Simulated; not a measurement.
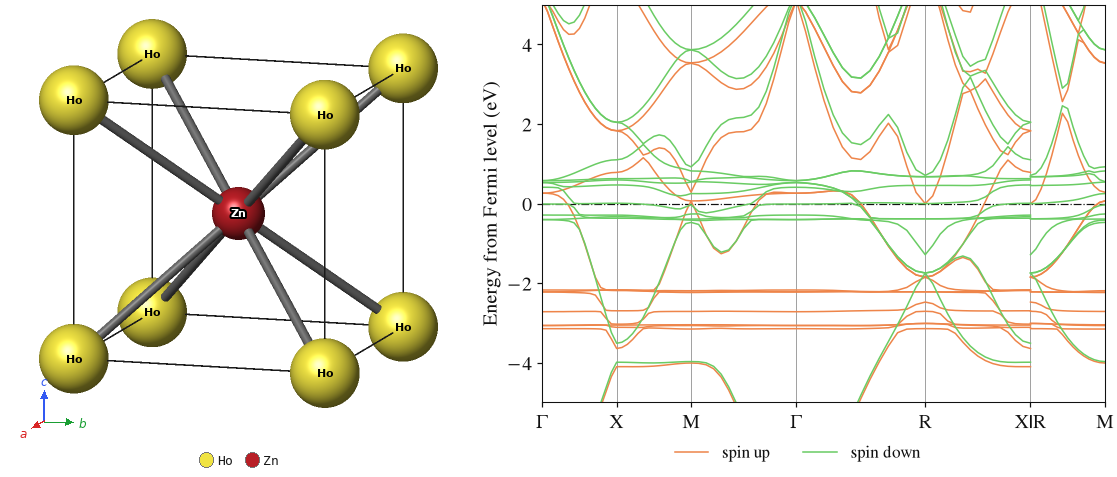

Band structure, beside the structure. Energies are counted from the Fermi level.

System: HoZn, space group Pm-3m, 2 atoms in the cell, CsCl type.

DFT PBEsol, scalar-relativistic, plane waves, PAW, spin-polarised, 10×10×10 k mesh, 420 eV cutoff, Gaussian smearing of 0.05 eV.

### Does this material conduct, going by its bands?

A metal: bands cross the Fermi level along this path.

The run may have settled in a state above the lowest, so this need not be the ground state. Spin-orbit coupling is left out, which matters for Ho.

The run behind this (2 atoms in its input, 3 SCF iterations) took 9.2 s of wall time on 4 threads (processor not recorded). The program was a development build.
